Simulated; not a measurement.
# HfB: geometry relaxation

System: HfB (Fm-3m, 2 atoms in the cell).
Method: DFT PBE, scalar-relativistic, plane waves, PAW, no spin polarisation.

The structure was built on a prototype by a generator; it need not be a known phase. Figures and captions count atoms from 1; the log counts them from 0 in places.

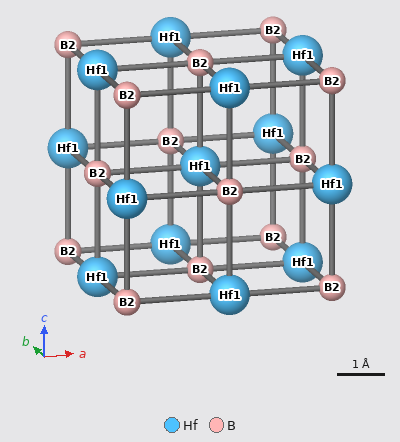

**Figure 1.** The starting structure (ball-and-stick view of the cell 4 times as large as that of the calculation, set on its symmetry axes, seen slightly off an axis; atoms are numbered from 1 in the order of the input).

Input:
```yaml
crystal:
  lattice:
    - [0.0, 2.3100005622, 2.3100005622]
    - [2.3100005622, 0.0, 2.3100005622]
    - [2.3100005622, 2.3100005622, 0.0]
  atoms:
    - { symbol: Hf, position: [0.5, 0.5, 0.5] }
    - { symbol: B, position: [0.0, 0.0, 0.0] }
basis:
  ecutwfc: 420
kpoints:
  mp_grid: { grid: [8, 8, 8] }
hamiltonian:
  xc: pbe
scf:
  occupations: { method: gaussian, width: 0.1 }
output:
  forces: true
  stress: true
  eigenvalues: true
relax:
  adjacent_minimum: "off"
  f_tol: 0.05
  max_steps: 80
  cell: { stress_tol: 0.5 }
```

Machine: 2 threads of Intel Xeon (Sapphire Rapids), 16 GiB of memory available, shared host.

Launched with:
```bash
dft run input.yaml --threads 2 --pin off --max-ram 5632MiB --backend cpu --events-out ev --progress --plain --runs-dir out
```

What the program printed:
```
Engine: dft, x86_64-unknown-linux-gnu
Pseudopotentials: kind: paw
Pseudopotential: Hf, paw, valence charge 26, recommended cutoff 420 eV (normal), Hf.paw
Pseudopotential: B, paw, valence charge 3, recommended cutoff 420 eV (normal), B.paw
Functional definition: PBE
  parameter kappa = 0.804
  parameter beta = 0.06672455060314922
  exchange = pbe_x(kappa = kappa, mu = beta*pi^2/3)
  correlation = pbe_c(beta = beta)
Crystal: 2 atoms, lattice volume = 24.653 Å³
Basis set: ecut = 420 eV, 531 PW (Γ), exchange–correlation on 48×48×48 points (8 copies of the dense FFT grid, shifted against one another)
Bands: 19, of which v1, the nominal top of the filled ones, is band 15 counted from 1 (14 counted from 0)
Symmetry: 48 space group operations
Space group: Fm-3m (ITA 225), of the structure as read, at distance tolerance 2.9e-5 Å
k-points: 29 of 512
Non-local potential: Hf, projectors of the file, l = 0: 3, l = 1: 2, l = 2: 2, l = 3: 3
Non-local potential: B, projectors of the file, l = 0: 2, l = 1: 2, l = 2: 1
PAW form: soft (Blöchl's): semilocal exchange-correlation on the pseudo side does not see the compensation charge
PAW one-centre angular grid: Hf, 590 points (default); XC on 64 Gauss nodes
PAW one-centre angular grid: B, 110 points (default); XC on 64 Gauss nodes
Initial density: superposition of atomic densities (neutral atoms: chi_scale 0, normalization atom), corrected by the library's trained network
Initial wavefunctions: pseudopotential atomic-orbital guess
Functional: x = pbe(κ = 0.804, μ = 0.2195149727645171), c = pbe(β = 0.06672455060314922)
SCF iter   1: F=—  HF=-15877.802963 eV  |F-HF|=—  |Δ(HF+E_count)|=         —  Δρ=2.45e-3  dr2=8.48e-4  ethr=1.77e-3  ⟨swp⟩=4.9  Hψ=2327  notcnv=0
preconditioner: auto → Kerker (q_TF=auto, 2.803 Å⁻¹)  [metal: Δε(μ)=0.071 eV  Ē_g=18.108 eV  σ=0.100 eV  W_gap=0.38  n_scr=14 (ndim 8)  ℏωp=38.9 eV  f_vac=0.000  D(μ)=1.50/eV (n_scr^D=14)]
SCF iter   2: F=—  HF=-15877.802764 eV  |F-HF|=—  |Δ(HF+E_count)|=   1.98e-4  Δρ=1.57e-3  dr2=4.06e-4  ethr=2.92e-6  ⟨swp⟩=2.2  Hψ=1114  notcnv=0
SCF iter   3: F=—  HF=-15877.802839 eV  |F-HF|=—  |Δ(HF+E_count)|=   7.44e-5  Δρ=5.98e-4  dr2=5.90e-5  ethr=1.40e-6  ⟨swp⟩=2.1  Hψ=939  notcnv=0
SCF iter   4: F=—  HF=-15877.802735 eV  |F-HF|=—  |Δ(HF+E_count)|=   1.04e-4  Δρ=2.10e-4  dr2=6.08e-6  ethr=2.04e-7  ⟨swp⟩=2.1  Hψ=949  notcnv=0
SCF iter   5: F=—  HF=-15877.802740 eV  |F-HF|=—  |Δ(HF+E_count)|=   5.65e-6  Δρ=5.48e-5  dr2=4.41e-7  ethr=2.10e-8  ⟨swp⟩=3.7  Hψ=1178  notcnv=0
SCF iter   6: F=—  HF=-15877.802738 eV  |F-HF|=—  |Δ(HF+E_count)|=   2.40e-6  Δρ=2.17e-5  dr2=8.19e-8  ethr=3.45e-10  ⟨swp⟩=7.1  Hψ=2938  notcnv=0
SCF iter   7: F=-15877.802737 eV  HF=-15877.802738 eV  |F-HF|=3.90e-8  |Δ(HF+E_count)|=   4.44e-7  Δρ=5.13e-6  dr2=4.26e-9  ethr=2.82e-10  ⟨swp⟩=5.2  Hψ=2199  notcnv=0
SCF 1 converged in 7 iterations: F = -15877.802737 eV  dr2 = 4.26e-9
  greatest PAW one-centre occupation: 0.998 electrons in one spin orbital (limit 2), on the Hf atom at site 0 (counted from 0), in its partial waves of l = 0
relax step   1: F+E_penalty+E_count = -15877.80273748 eV  Δ(F+E_penalty+E_count) = +0.000e0 eV  max|allowed force component| = 4.306e-29 eV/Å  Δτ_max = 0.0000 Å  P = +29.864 GPa  Ω = 24.653 Å³  (7 SCF iters, dr2 threshold 1.00e-7 eV, accepted)
Crystal: 2 atoms, lattice volume = 28.437 Å³
Basis set: ecut = 420 eV, 537 PW (Γ), exchange–correlation on 48×48×48 points (8 copies of the dense FFT grid, shifted against one another)
Initial density: handed on by an earlier stage of this run
Initial wavefunctions: those handed on with the density
iter 1 solved again at ethr=2.40e-4 eV; its pass at ethr=3.10e-3 eV (dr2=6.95e-2 eV) is discarded
SCF iter   1: F=—  HF=-15878.119748 eV  |F-HF|=—  |Δ(HF+E_count)|=         —  Δρ=1.32e-2  dr2=7.13e-2  ethr=2.40e-4  ⟨swp⟩=1.6  Hψ=3403  notcnv=0
preconditioner: auto → Kerker (q_TF=auto, 2.737 Å⁻¹)  [metal: Δε(μ)=0.055 eV  Ē_g=17.924 eV  σ=0.100 eV  W_gap=0.30  n_scr=14 (ndim 8)  ℏωp=36.2 eV  f_vac=0.000  D(μ)=1.76/eV (n_scr^D=14)]
SCF iter   2: F=—  HF=-15878.102466 eV  |F-HF|=—  |Δ(HF+E_count)|=   1.73e-2  Δρ=6.02e-3  dr2=1.48e-2  ethr=2.40e-4  ⟨swp⟩=2.6  Hψ=937  notcnv=0
SCF iter   3: F=—  HF=-15878.099468 eV  |F-HF|=—  |Δ(HF+E_count)|=   3.00e-3  Δρ=1.94e-3  dr2=1.23e-3  ethr=5.10e-5  ⟨swp⟩=2.0  Hψ=869  notcnv=0
SCF iter   4: F=—  HF=-15878.098235 eV  |F-HF|=—  |Δ(HF+E_count)|=   1.23e-3  Δρ=9.37e-4  dr2=2.52e-4  ethr=4.25e-6  ⟨swp⟩=2.0  Hψ=964  notcnv=0
SCF iter   5: F=—  HF=-15878.098209 eV  |F-HF|=—  |Δ(HF+E_count)|=   2.60e-5  Δρ=2.35e-4  dr2=1.77e-5  ethr=8.70e-7  ⟨swp⟩=2.3  Hψ=969  notcnv=0  defer=3
SCF iter   6: F=—  HF=-15878.098196 eV  |F-HF|=—  |Δ(HF+E_count)|=   1.24e-5  Δρ=8.66e-5  dr2=2.64e-6  ethr=6.09e-8  ⟨swp⟩=2.1  Hψ=967  notcnv=0  defer=3
SCF iter   7: F=—  HF=-15878.098195 eV  |F-HF|=—  |Δ(HF+E_count)|=   9.56e-7  Δρ=2.09e-5  dr2=1.40e-7  ethr=6.90e-10  ⟨swp⟩=4.7  Hψ=2803  notcnv=0
SCF iter   8: F=-15878.098195 eV  HF=-15878.098195 eV  |F-HF|=6.58e-10  |Δ(HF+E_count)|=   2.57e-7  Δρ=3.98e-6  dr2=3.45e-9  ethr=4.81e-10  ⟨swp⟩=5.6  Hψ=2411  notcnv=0
SCF 2 converged in 8 iterations: F = -15878.098195 eV  dr2 = 3.45e-9
relax step   2: F+E_penalty+E_count = -15878.09819505 eV  Δ(F+E_penalty+E_count) = -2.955e-1 eV  max|allowed force component| = 1.691e-29 eV/Å  Δτ_max = 0.0000 Å  P = -1.208 GPa  Ω = 28.437 Å³  energy of the carried Pulay correction = -3.022e-3 eV  (8 SCF iters, dr2 threshold 2.00e-7 eV, accepted)
Crystal: 2 atoms, lattice volume = 28.268 Å³
iter 1 solved again at ethr=3.47e-7 eV; its pass at ethr=3.10e-3 eV (dr2=1.01e-4 eV) is discarded
SCF iter   1: F=—  HF=-15878.099095 eV  |F-HF|=—  |Δ(HF+E_count)|=         —  Δρ=5.05e-4  dr2=1.00e-4  ethr=3.47e-7  ⟨swp⟩=2.0  Hψ=2994  notcnv=0
preconditioner: auto → Kerker (q_TF=auto, 2.740 Å⁻¹)  [metal: Δε(μ)=0.079 eV  Ē_g=17.761 eV  σ=0.100 eV  W_gap=0.42  n_scr=14 (ndim 8)  ℏωp=36.3 eV  f_vac=0.000  D(μ)=1.63/eV (n_scr^D=14)]
SCF iter   2: F=—  HF=-15878.099077 eV  |F-HF|=—  |Δ(HF+E_count)|=   1.79e-5  Δρ=2.39e-4  dr2=2.23e-5  ethr=3.46e-7  ⟨swp⟩=2.2  Hψ=675  notcnv=0
SCF iter   3: F=—  HF=-15878.099072 eV  |F-HF|=—  |Δ(HF+E_count)|=   5.05e-6  Δρ=5.31e-5  dr2=8.85e-7  ethr=7.70e-8  ⟨swp⟩=2.0  Hψ=848  notcnv=0
SCF iter   4: F=—  HF=-15878.099071 eV  |F-HF|=—  |Δ(HF+E_count)|=   6.03e-7  Δρ=4.27e-5  dr2=4.98e-7  ethr=6.90e-10  ⟨swp⟩=6.7  Hψ=2854  notcnv=0
SCF iter   5: F=-15878.099071 eV  HF=-15878.099071 eV  |F-HF|=3.31e-8  |Δ(HF+E_count)|=   1.35e-7  Δρ=1.96e-5  dr2=5.85e-8  ethr=6.90e-10  ⟨swp⟩=3.4  Hψ=2378  notcnv=0
SCF 3 converged in 5 iterations: F = -15878.099071 eV  dr2 = 5.85e-8
relax step   3: F+E_penalty+E_count = -15878.09907112 eV  Δ(F+E_penalty+E_count) = -8.761e-4 eV  max|allowed force component| = 2.373e-29 eV/Å  Δτ_max = 0.0000 Å  P = -0.214 GPa  Ω = 28.268 Å³  energy of the carried Pulay correction = -2.897e-3 eV  (5 SCF iters, dr2 threshold 2.00e-7 eV, accepted)
Initial wavefunctions: pseudopotential atomic-orbital guess (no wavefunctions were taken with the density)
iter 1 solved again at ethr=2.54e-8 eV; its pass at ethr=3.10e-3 eV (dr2=7.35e-6 eV) is discarded
SCF iter   1: F=—  HF=-15878.102910 eV  |F-HF|=—  |Δ(HF+E_count)|=         —  Δρ=2.90e-4  dr2=3.53e-6  ethr=2.54e-8  ⟨swp⟩=3.0  Hψ=3658  notcnv=0
preconditioner: auto → Kerker (q_TF=auto, 2.740 Å⁻¹)  [metal: Δε(μ)=0.079 eV  Ē_g=17.766 eV  σ=0.100 eV  W_gap=0.42  n_scr=14 (ndim 8)  ℏωp=36.3 eV  f_vac=0.000  D(μ)=1.64/eV (n_scr^D=14)]
SCF iter   2: F=—  HF=-15878.102923 eV  |F-HF|=—  |Δ(HF+E_count)|=   1.33e-5  Δρ=1.56e-4  dr2=1.07e-6  ethr=1.22e-8  ⟨swp⟩=2.1  Hψ=968  notcnv=0
SCF iter   3: F=—  HF=-15878.102924 eV  |F-HF|=—  |Δ(HF+E_count)|=   5.31e-7  Δρ=1.01e-4  dr2=3.70e-7  ethr=3.70e-9  ⟨swp⟩=2.1  Hψ=904  notcnv=0
SCF iter   4: F=—  HF=-15878.102926 eV  |F-HF|=—  |Δ(HF+E_count)|=   1.70e-6  Δρ=9.47e-6  dr2=3.77e-9  ethr=1.27e-9  ⟨swp⟩=2.1  Hψ=664  notcnv=0
SCF iter   5: F=-15878.102926 eV  HF=-15878.102926 eV  |F-HF|=8.37e-11  |Δ(HF+E_count)|=   1.44e-8  Δρ=7.63e-7  dr2=7.44e-11  ethr=6.90e-12  ⟨swp⟩=4.1  Hψ=1898  notcnv=0
SCF 4 converged in 5 iterations: F = -15878.102926 eV  dr2 = 7.44e-11
relax step   4: F+E_penalty+E_count = -15878.10292568 eV  Δ(F+E_penalty+E_count) = -3.855e-3 eV  max|allowed force component| = 2.347e-29 eV/Å  Δτ_max = 0.0000 Å  P = -0.115 GPa  Ω = 28.268 Å³  stress off target by 1.15e-1 GPa  SCF on the basis re-selected at this cell (its energy is not comparable with the rows above)  (5 SCF iters)
```

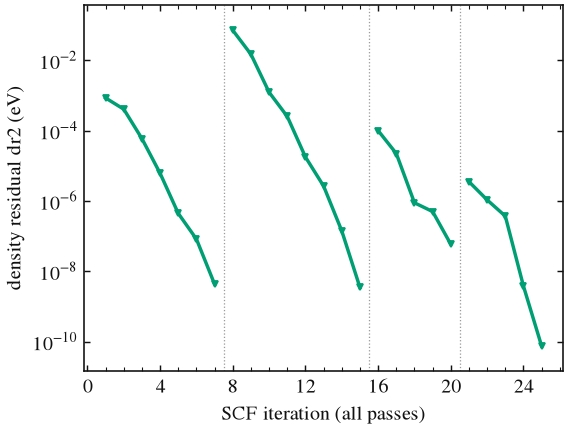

**Figure 2.** Convergence of the self-consistent field: density residual dr2 against the SCF iteration. The dotted lines part the SCF passes of the relaxation: geometry steps, rejected trials and re-solves on a re-selected basis. The passes take 7, 8, 5 and 5 iterations.

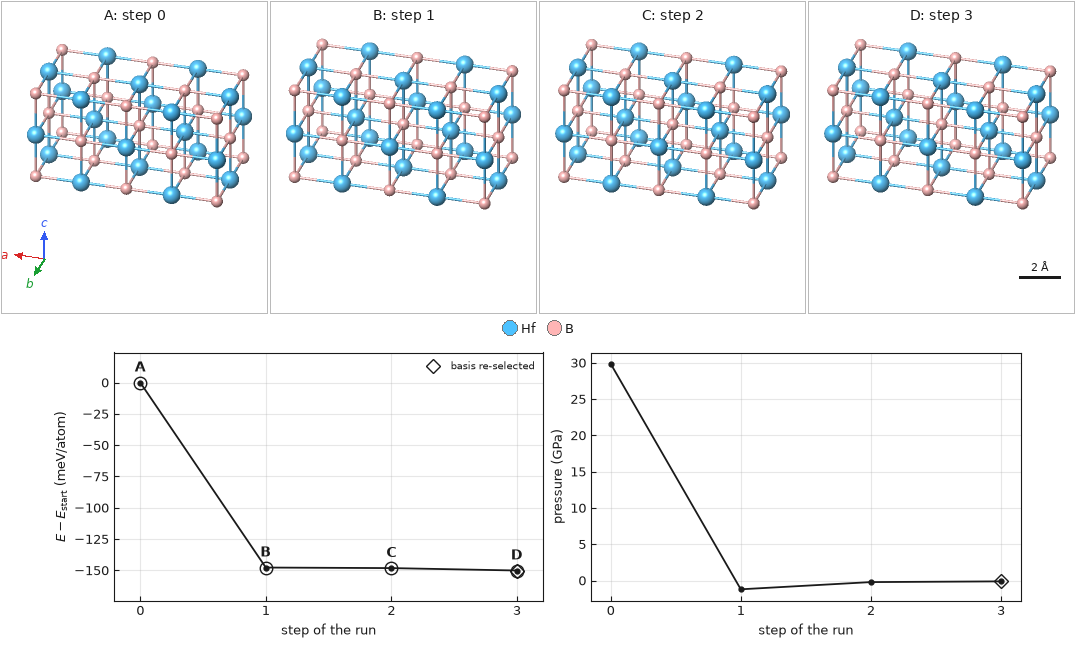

**Figure 3.** Frames of the relaxation (ball-and-stick view of the cell 4 times as large as that of the calculation, set on its symmetry axes, repeated 2 × 1 × 1, seen at an oblique angle) above the curves, on which the letters mark them (the first geometry is step 0 here and step 1 in the log).

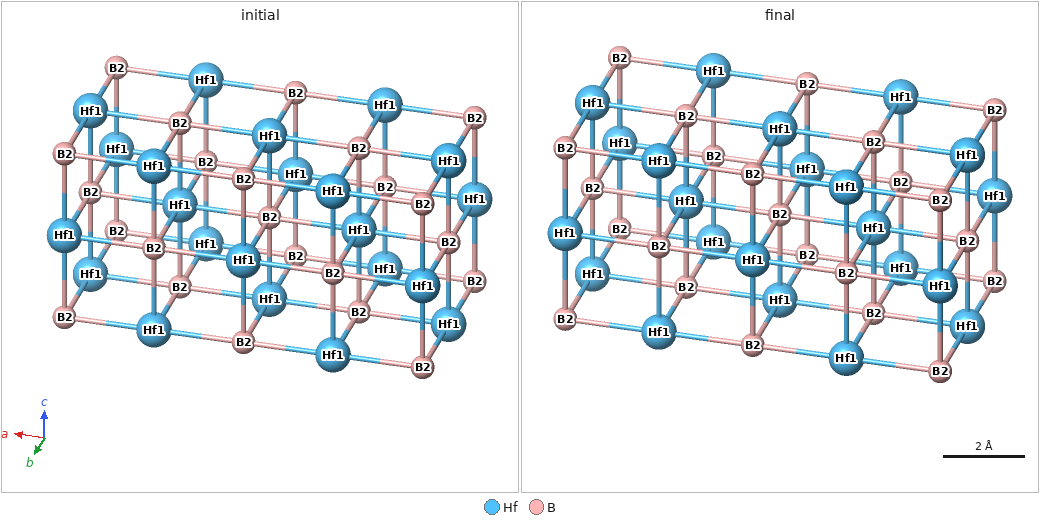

**Figure 4.** Before (left) and after (right) the relaxation, at one scale (ball-and-stick view of the cell 4 times as large as that of the calculation, set on its symmetry axes, repeated 2 × 1 × 1, seen at an oblique angle). The atoms keep their places relative to the cell (all moves are under 0.005 Å). The volume changes by +14.7 %, with a = b = c 4.620 → 4.836 Å (+4.7 %). Among the contacts that change: Hf1–B2 2.310 → 2.418 Å. The space group stays Fm-3m (No. 225). The energy falls by 148 meV per atom in 2 geometry steps. All forces vanish by symmetry, so only the cell relaxes. The pressure goes from 29.86 to −0.12 GPa. A last SCF at the same geometry on a re-selected plane-wave basis shifts the energy by −1.9 meV per atom. (Atoms are counted from 1 in the order of the input.)

```
basis re-selected at this cell: Δ(F+E_penalty+E_count) = -3.855e-3 eV, ΔP = +0.099 GPa vs the last step (what re-selecting the basis moved, of the pressure what is left beyond the Pulay correction that the steps carried, after the strain that the cell walked since its last selection, with what the two solves' SCF thresholds leave and, on support functions, any second-order correction that the steps lacked; it is no measure of the basis error at this ecutwfc). This SCF's stress stands 1.15e-1 GPa from its target on what of the cell is left free (relax.cell.stress_tol is 5.00e-1 GPa) and its largest allowed force component is 2.35e-29 eV/Å (relax.f_tol is 5.00e-2 eV/Å): within both
SCF converged after 5 iterations
Free energy (F): -15878.102926 eV
Harris-Foulkes:  -15878.102926 eV  (|F-HF|=8.37e-11)
Internal energy: -15878.094740 eV  (E = F + TS)
E sigma→0 (E₀):  -15878.098833 eV
Entropy (-TS):   -0.008186 eV (-4.093 meV/atom)
Fermi energy:    17.033008 eV
--- Per-component energies (eV) ---
  E_band       = 29.861914
  E_kinetic    = 469.237973
  E_local      = -5373.360371  (includes V_loc(G=0)·N_el)
  E_nonlocal   = -1231.256779
  E_hartree    = 2524.557605
  E_xc         = -331.714863
  E_vxc        = -303.796515  (∫ρ·V_xc dr)
  E_paw        = -7006.326439  (= ΣΔE_a)
  E_vpaw       = 1419.921863  (= ΣTr[D̂ρ^β])
  E_aug_tail   = -0.000003  (compensation charges beyond the density's cutoff)
  E_ewald      = -4929.231862
  E_smearing   = -0.008186  (= −TS)
  E_closure    = -0.000000  (closes the sum)
  Σ components = -15878.102926   (vs F -15878.102926, Δ=0.00e0)
--- Forces (eV/Å), atoms counted from 1 ---
  atom   1  Hf     0.00000000     0.00000000    -0.00000000
  atom   2  B     -0.00000000     0.00000000     0.00000000
  max |Σ_I F_I| component: 4.56e-29 eV/Å
--- Stress (GPa, compression-positive) ---
       -0.115419      -0.000000      -0.000000
       -0.000000      -0.115419      -0.000000
       -0.000000      -0.000000      -0.115419
  P = ⅓ Tr σ = -0.1154 GPa (-1.154 kbar)
--- Band table (eV; the first three rows and the last of 29) ---
  k-point 0: bands = ["-43.5427", "-12.0645", "-12.0645", "-12.0645", "6.4563", "6.4690", "6.4690", "6.4690", "6.5201", "6.5201", "6.5201", "7.8480", "18.9962", "18.9962", "18.9962", "20.5848", "20.5848", "20.5848", "20.6569"]
  k-point 1: bands = ["-43.5394", "-12.1311", "-12.0717", "-12.0717", "6.4600", "6.4668", "6.4747", "6.4747", "6.5143", "6.5143", "6.5204", "8.2255", "17.8366", "18.3805", "18.3805", "19.6646", "19.6646", "21.0610", "22.9514"]
  k-point 2: bands = ["-43.5313", "-12.2881", "-12.0893", "-12.0893", "6.4583", "6.4734", "6.4874", "6.4874", "6.5022", "6.5022", "6.5210", "9.2690", "15.9900", "17.0040", "17.0040", "20.5518", "20.5518", "21.5472", "25.5669"]
  k-point 28: bands = ["-43.5121", "-12.3436", "-12.3436", "-12.2245", "6.4824", "6.4836", "6.4836", "6.4957", "6.4964", "6.5037", "6.5037", "11.4642", "15.5964", "15.5964", "15.7442", "21.8283", "21.8283", "23.6383", "23.7238"]
--- Relaxed structure (3 steps of the walk, 3 accepted, 1 SCFs on fresh bases) ---
  F+E_penalty+E_count = -15878.10292568 eV   max|allowed force component| = 2.347e-29 eV/Å   (the final SCF, on the basis selected at the relaxed cell)
  cell:  # Å, volume = 28.2683 Å³
    - [1.5222423948275575e-33, 2.417814940204247, 2.417814940204247]
    - [2.417814940204247, 1.726057276143381e-33, 2.417814940204247]
    - [2.417814940204247, 2.417814940204247, -7.770442350165775e-34]
  atoms:
    - { symbol: Hf, position: [0.5, 0.5, 0.5] }
    - { symbol: B, position: [-1.736949382810211e-35, -4.86345827187221e-35, -6.947797531255033e-36] }
```

Trajectory as extended XYZ (Å, eV, eV/Å), 4 frames, from step=1 to step=4:
```
2
Lattice="0.0000 2.3100 2.3100 2.3100 0.0000 2.3100 2.3100 2.3100 0.0000" Properties=species:S:1:pos:R:3:forces:R:3 step=1 energy=-15877.80274 pressure_GPa=29.86
Hf    2.3100    2.3100    2.3100    0.0000   0.0000   0.0000
B     0.0000    0.0000    0.0000    0.0000   0.0000   0.0000
2
Lattice="0.0000 2.4226 2.4226 2.4226 0.0000 2.4226 2.4226 2.4226 0.0000" Properties=species:S:1:pos:R:3:forces:R:3 step=2 energy=-15878.09820 pressure_GPa=-1.21
Hf    2.4226    2.4226    2.4226    0.0000   0.0000   0.0000
B     0.0000    0.0000    0.0000    0.0000   0.0000   0.0000
2
Lattice="0.0000 2.4178 2.4178 2.4178 0.0000 2.4178 2.4178 2.4178 0.0000" Properties=species:S:1:pos:R:3:forces:R:3 step=3 energy=-15878.09907 pressure_GPa=-0.21
Hf    2.4178    2.4178    2.4178    0.0000   0.0000   0.0000
B     0.0000    0.0000    0.0000    0.0000   0.0000   0.0000
2
Lattice="0.0000 2.4178 2.4178 2.4178 0.0000 2.4178 2.4178 2.4178 0.0000" Properties=species:S:1:pos:R:3:forces:R:3 step=4 energy=-15878.10293 pressure_GPa=-0.12
Hf    2.4178    2.4178    2.4178    0.0000   0.0000   0.0000
B     0.0000    0.0000    0.0000    0.0000   0.0000   0.0000
```

Summary:

| quantity | value |
| --- | --- |
| outcome | converged |
| space group (tolerance 0.01 Å) | Fm-3m (225) |
| electrons treated | 29 |
| free energy | −15878.1029 eV |
| Fermi energy | 17.033 eV |
| gap on the k-point mesh | none (metallic) |
| pressure | −0.12 GPa |
| final volume | 28.27 Å³ |
| largest force (length of the vector) at the end | under 0.001 eV/Å |
| final cell | a = 3.419 Å, b = 3.419 Å, c = 3.419 Å, α = 60.00°, β = 60.00°, γ = 60.00° |
| wall time | 1.9 s (CPU time 3.5 s) |
| peak memory | 0.38 GiB |

Remarks:

Spin–orbit coupling is left out, which matters for Hf.
